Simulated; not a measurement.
## Geometry relaxation, with input and output: C2H7B (part 1 of 2)

The run: geometry relaxation of C2H7B. Method and program: RKS PBE0/def2-SVP.

The input holds or restrains some coordinates. It belongs to a series of runs on one base structure; here: pulled along the bonds that form and break, towards end B. Figures and captions count atoms from 1; the log counts them from 0 in places.

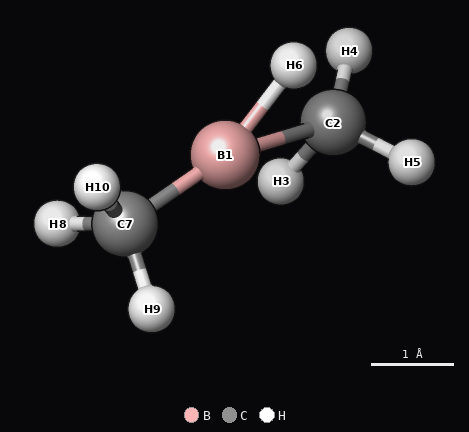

The starting structure (ball-and-stick view, seen at a tilt; atoms are numbered from 1 in the order of the input). Bond lengths as drawn: B–C 1.60 to 1.80 Å, B–H 1.39 Å and C–H 1.11 Å.

## Summary

```tsv
quantity	value
outcome	converged under the restraints of the input
total energy	−2854.9710 eV
mean-field energy	−2854.9710 eV
largest force (length of the vector) at the end, held atoms and coordinates included	0.423 eV/Å
hardware	1 thread of Intel Xeon (Granite Rapids), 32 GiB of memory available, shared host
wall time	19 s
peak memory	0.19 GiB
```

## Input
```yaml
crystal:
  periodic: [false, false, false]
  atoms:
    - { symbol: B, position_ang: [0.0, 0.0, 0.0] }
    - { symbol: C, position_ang: [1.0599, 0.0, 1.4549] }
    - { symbol: H, position_ang: [0.0603, -0.3092, 1.8254] }
    - { symbol: H, position_ang: [1.8275, -0.7111, 1.8254] }
    - { symbol: H, position_ang: [1.2919, 1.0203, 1.8254] }
    - { symbol: H, position_ang: [1.3894, 0.0, -0.0408] }
    - { symbol: C, position_ang: [-1.3856, 0.0, -0.8] }
    - { symbol: H, position_ang: [-1.9458, -0.9305, -0.5708] }
    - { symbol: H, position_ang: [-1.9898, 0.8797, -0.4946] }
    - { symbol: H, position_ang: [-1.1839, 0.0508, -1.8903] }
basis:
  gaussian: { orbitals: def2-SVP }
hamiltonian:
  xc: pbe0
relax:
  f_tol: 0.15
  max_steps: 25
  restrain:
    - { distance: [1, 5], at: 1.11, k: 30.0 }
    - { distance: [0, 1], at: 2.8, k: 30.0 }
    - { distance: [0, 5], at: 2.39, k: 30.0 }
output:
  orbitals: {}
```

Run as:
```bash
dft run input.yaml --threads 1 --pin off --max-ram 2048MiB --backend cpu --events-out ev --progress --plain --runs-dir out
```

## The program's output
```
The last accepted step is kept in [file] (removed where the run ends without a failure and the disk answers)
Engine: dft, x86_64-unknown-linux-gnu
Functional definition: PBE0
  parameter a = 0.25
  parameter kappa = 0.804
  parameter beta = 0.06672455060314922
  exchange = (1 - a)*pbe_x(kappa = kappa, mu = beta*pi^2/3) + a*exact_x
  correlation = pbe_c(beta = beta)
883 factors; integrals over basis functions are off by at most 3.6e-4 eV
mean field evaluation 1: about -2846.6529 eV, gradient 5.1e1 eV
mean field evaluation 2: about -2844.7741 eV, gradient 5.6e1 eV
mean field evaluation 4: about -2853.3129 eV, gradient 2.8e0 eV
mean field evaluation 8: about -2853.3328 eV, gradient 1.8e-1 eV
mean field evaluation 16: about -2853.3330 eV, gradient 6.7e-5 eV
mean field -2853.33303432 eV, -104.8580549527 hartree, gradient 1.4e-5 eV, S^2 0.000000; 0 other end points of the search recorded, 0 dependent functions left out
the calculation of the forces begins
reference -2853.33305966 eV, -104.8580558839 hartree; 12, 12 occupied and 65, 65 virtual orbitals, 883 factors
relax step   1: F+E_penalty+E_count = -2853.33303432 eV  Δ(F+E_penalty+E_count) = +0.000e0 eV  max|allowed force component| = 6.060e0 eV/Å  E_restraint = 32.66476053 eV  max|allowed force component, restraints' pulls added| = 4.159e1 eV/Å  Δτ_max = 0.0000 Å  (28 SCF iters, accepted)
  distance C 1 - H 5 = 1.5316 Å
  distance B 0 - C 1 = 1.8000 Å
  distance B 0 - H 5 = 1.3900 Å
these checks for a lower state are left out or cut short: starts, cluster_reference, orbital_swaps, neighbouring_geometries, increment
883 factors; integrals over basis functions are off by at most 3.7e-4 eV
mean field -2851.22766979 eV, -104.7806842334 hartree, gradient 1.8e-5 eV, S^2 0.000000; 0 other end points of the search recorded, 0 dependent functions left out
[... from here on the field's lines of each further geometry are left out, up to the last ...]
relax step   2: F+E_penalty+E_count = -2851.22766979 eV  Δ(F+E_penalty+E_count) = +2.105e0 eV  max|allowed force component| = 1.052e1 eV/Å  E_restraint = 18.58757518 eV  max|allowed force component, restraints' pulls added| = 2.481e1 eV/Å  Δτ_max = 0.1961 Å  (38 SCF iters, accepted)
relax step   3: F+E_penalty+E_count = -2850.24524961 eV  Δ(F+E_penalty+E_count) = +9.824e-1 eV  max|allowed force component| = 8.908e0 eV/Å  E_restraint = 7.63811518 eV  max|allowed force component, restraints' pulls added| = 1.695e1 eV/Å  Δτ_max = 0.1947 Å  (39 SCF iters, accepted)
relax step   4: F+E_penalty+E_count = -2851.15169385 eV  Δ(F+E_penalty+E_count) = -9.064e-1 eV  max|allowed force component| = 1.170e1 eV/Å  E_restraint = 1.39826073 eV  max|allowed force component, restraints' pulls added| = 1.088e1 eV/Å  Δτ_max = 0.1958 Å  (26 SCF iters, accepted)
relax step   5: F+E_penalty+E_count = -2852.90231852 eV  Δ(F+E_penalty+E_count) = -1.751e0 eV  max|allowed force component| = 2.414e0 eV/Å  E_restraint = 0.31615456 eV  max|allowed force component, restraints' pulls added| = 4.553e0 eV/Å  Δτ_max = 0.1951 Å  (26 SCF iters, accepted)
relax step   6: F+E_penalty+E_count = -2853.75936813 eV  Δ(F+E_penalty+E_count) = -8.570e-1 eV  max|allowed force component| = 1.589e0 eV/Å  E_restraint = 0.04184735 eV  max|allowed force component, restraints' pulls added| = 3.225e0 eV/Å  Δτ_max = 0.1942 Å  (26 SCF iters, accepted)
relax step   7: F+E_penalty+E_count = -2854.29968675 eV  Δ(F+E_penalty+E_count) = -5.403e-1 eV  max|allowed force component| = 1.024e0 eV/Å  E_restraint = 0.03269278 eV  max|allowed force component, restraints' pulls added| = 1.782e0 eV/Å  Δτ_max = 0.2000 Å  (26 SCF iters, accepted)
relax step   8: F+E_penalty+E_count = -2854.67803891 eV  Δ(F+E_penalty+E_count) = -3.784e-1 eV  max|allowed force component| = 1.483e0 eV/Å  E_restraint = 0.05239384 eV  max|allowed force component, restraints' pulls added| = 1.532e0 eV/Å  Δτ_max = 0.1946 Å  (27 SCF iters, accepted)
relax step   9: F+E_penalty+E_count = -2854.83402407 eV  Δ(F+E_penalty+E_count) = -1.560e-1 eV  max|allowed force component| = 7.140e-1 eV/Å  E_restraint = 0.01849245 eV  max|allowed force component, restraints' pulls added| = 4.468e-1 eV/Å  Δτ_max = 0.2000 Å  (26 SCF iters, accepted)
relax step  10: F+E_penalty+E_count = -2854.87976083 eV  Δ(F+E_penalty+E_count) = -4.574e-2 eV  max|allowed force component| = 6.014e-1 eV/Å  E_restraint = 0.02398698 eV  max|allowed force component, restraints' pulls added| = 6.028e-1 eV/Å  Δτ_max = 0.1431 Å  (26 SCF iters, accepted)
relax step  11: F+E_penalty+E_count = -2854.89613959 eV  Δ(F+E_penalty+E_count) = -1.638e-2 eV  max|allowed force component| = 6.474e-1 eV/Å  E_restraint = 0.00631847 eV  max|allowed force component, restraints' pulls added| = 6.474e-1 eV/Å  Δτ_max = 0.1969 Å  (25 SCF iters, accepted)
relax step  12: F+E_penalty+E_count = -2854.93531787 eV  Δ(F+E_penalty+E_count) = -3.918e-2 eV  max|allowed force component| = 5.304e-1 eV/Å  E_restraint = 0.00514621 eV  max|allowed force component, restraints' pulls added| = 2.309e-1 eV/Å  Δτ_max = 0.1330 Å  (26 SCF iters, accepted)
relax step  13: F+E_penalty+E_count = -2854.95562364 eV  Δ(F+E_penalty+E_count) = -2.031e-2 eV  max|allowed force component| = 3.990e-1 eV/Å  E_restraint = 0.01059102 eV  max|allowed force component, restraints' pulls added| = 4.755e-1 eV/Å  Δτ_max = 0.1951 Å  (24 SCF iters, accepted)
relax step  14: F+E_penalty+E_count = -2854.96220721 eV  Δ(F+E_penalty+E_count) = -6.584e-3 eV  max|allowed force component| = 4.036e-1 eV/Å  E_restraint = 0.00459024 eV  max|allowed force component, restraints' pulls added| = 2.724e-1 eV/Å  Δτ_max = 0.1295 Å  (25 SCF iters, accepted)
the calculation of the forces begins
reference -2854.97104381 eV, -104.9182506910 hartree; 12, 12 occupied and 65, 65 virtual orbitals, 883 factors
relax step  15: F+E_penalty+E_count = -2854.97101775 eV  Δ(F+E_penalty+E_count) = -8.811e-3 eV  max|allowed force component| = 3.699e-1 eV/Å  E_restraint = 0.00427772 eV  max|allowed force component, restraints' pulls added| = 1.476e-1 eV/Å  Δτ_max = 0.1066 Å  (25 SCF iters, accepted)
  distance C 1 - H 5 = 1.1045 Å
  distance B 0 - C 1 = 2.8159 Å
  distance B 0 - H 5 = 2.3911 Å
883 factors; integrals over basis functions are off by at most 5.6e-4 eV
mean field evaluation 128: about -2854.9710 eV, gradient 1.5e-2 eV
```

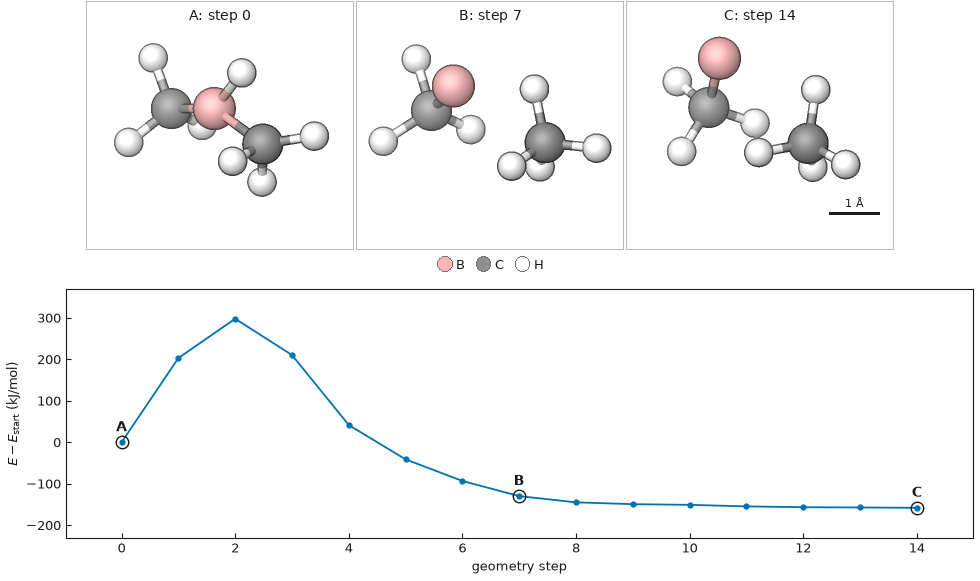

Frames of the restrained relaxation (ball-and-stick view, seen at a tilt) above the curves, on which the letters mark them (the first geometry is step 0 here and step 1 in the log).

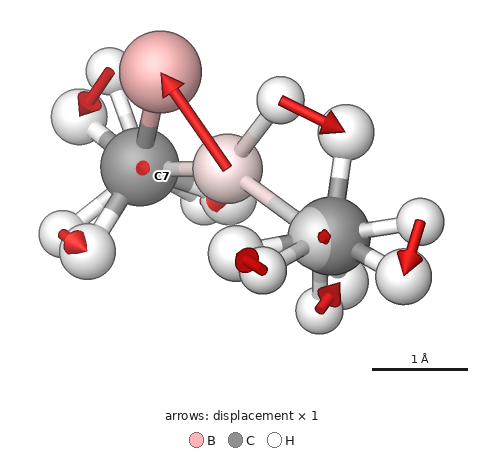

Start (faint) and end (solid) with the displacements as red arrows, at true length (ball-and-stick view, seen at a tilt). The two geometries are laid on each other by the best rigid fit. Over 14 geometry steps the energy falls by 158.0 kJ/mol. The largest force component goes from 6.1 to 0.37 eV/Å. B1 moves most after the best rigid fit: 1.24 Å. Largest moves by element: B 1.24 Å, H 0.78 Å, C 0.13 Å. Distances before and after: B1–C2 1.800 → 2.816 Å, B1–H6 1.390 → 2.391 Å, C2–H6 1.532 → 1.105 Å, B1–C7 1.600 → 1.547 Å. New bonds form: C2–H6 (1.53 → 1.10 Å). Bonds break: B1–C2 (1.80 → 2.82 Å). Among the angles that change: B1–C7–H8 109.5° → 113.6°, B1–C7–H10 109.5° → 106.0°. (Atoms are counted from 1 in the order of the input.)

```
mean field -2854.97101775 eV, -104.9182497334 hartree, gradient 1.5e-5 eV, S^2 0.000000; 1 other end points of the search recorded, 0 dependent functions left out
the calculation of the forces begins
reference -2854.97104381 eV, -104.9182506910 hartree; 12, 12 occupied and 65, 65 virtual orbitals, 883 factors
Total energy: -2854.97104381 eV, -104.9182506910 hartree
Atom 0 at     0.120920     0.491108    -1.142815 Å, force    -0.158813     0.047958    -0.369875 eV/Å
Atom 1 at     1.070668    -0.103236     1.440633 Å, force     0.235292    -0.084417     0.340750 eV/Å
Atom 2 at     0.161114    -0.714883     1.525217 Å, force     0.049468     0.050686     0.005813 eV/Å
Atom 3 at     1.712220    -0.304590     2.317768 Å, force    -0.074381     0.047851    -0.147567 eV/Å
Atom 4 at     0.814152     0.968755     1.422044 Å, force     0.012081    -0.133229     0.022290 eV/Å
Atom 5 at     1.621632    -0.352826     0.516459 Å, force    -0.091626     0.034802     0.171845 eV/Å
Atom 6 at    -1.321606     0.065752    -0.782316 Å, force    -0.077013     0.114503     0.002913 eV/Å
Atom 7 at    -1.392585    -0.958901    -0.376407 Å, force     0.010842     0.058056    -0.032362 eV/Å
Atom 8 at    -1.760998     0.784413    -0.059964 Å, force     0.058018    -0.119060    -0.077730 eV/Å
Atom 9 at    -1.901618     0.124407    -1.726020 Å, force     0.036132    -0.017150     0.083924 eV/Å
Dipole moment:    -0.487261    -0.188583     0.252280 e Å
```

## Trajectory as extended XYZ (Å, eV, eV/Å), 15 frames, from step=1 to step=15
```
10
Properties=species:S:1:pos:R:3:forces:R:3 step=1 energy=-2853.33303
B     0.0000    0.0000    0.0000    6.0602   0.0176  -0.7465
C     1.0599    0.0000    1.4549   -4.4204   0.6299   2.7159
H     0.0603   -0.3092    1.8254    0.7192  -0.0677   2.2392
H     1.8275   -0.7111    1.8254   -0.1435   0.0201  -1.3868
H     1.2919    1.0203    1.8254   -0.4326  -0.3014  -0.0718
H     1.3894    0.0000   -0.0408   -2.4999  -0.5302  -3.8817
C    -1.3856    0.0000   -0.8000    1.0782   0.3480   0.8341
H    -1.9458   -0.9305   -0.5708    0.0099   0.2631   0.0101
H    -1.9898    0.8797   -0.4946   -0.1647  -0.3034  -0.0721
H    -1.1839    0.0508   -1.8903   -0.2064  -0.0759   0.3597
10
Properties=species:S:1:pos:R:3:forces:R:3 step=2 energy=-2851.22767
B    -0.1621   -0.0001   -0.1103   10.5208  -0.4664   2.2521
C     1.1150    0.0040    1.4980   -4.9160   0.7987   0.9291
H     0.0772   -0.3074    1.8420    1.2344   0.1338   1.0388
H     1.8388   -0.7187    1.8202    0.6696  -0.7448  -0.6481
H     1.2936    1.0249    1.8301   -0.0318   0.2099   0.1950
H     1.5061   -0.0049    0.0276   -3.5822  -0.3460  -2.3277
C    -1.4139    0.0022   -0.8154   -2.3036   0.4580  -1.1391
H    -1.9488   -0.9304   -0.5710   -0.2826   0.0411  -0.0202
H    -1.9949    0.8800   -0.4952   -0.6782  -0.0045  -0.1133
H    -1.1871    0.0504   -1.8914   -0.6305  -0.0798  -0.1665
10
Properties=species:S:1:pos:R:3:forces:R:3 step=3 energy=-2850.24525
B    -0.3059   -0.0093   -0.2413    7.2784  -0.0044  -0.1050
C     1.2002    0.0123    1.5307    0.4256  -0.0588  -3.2686
H     0.1046   -0.3020    1.8394    1.8756   0.2957  -1.3414
H     1.8588   -0.7354    1.8204    1.8074  -1.4347   2.2388
H     1.3004    1.0332    1.8354    0.6925   0.9092   0.7800
H     1.6085   -0.0072    0.1687   -1.8843   0.2151   5.2638
C    -1.4708    0.0071   -0.8474   -8.9078  -0.0635  -2.9892
H    -1.9582   -0.9329   -0.5723   -0.5815  -0.4149  -0.1240
H    -2.0110    0.8844   -0.4971   -0.6907   0.5210  -0.0548
H    -1.2028    0.0497   -1.9019   -0.0152   0.0352  -0.3996
```
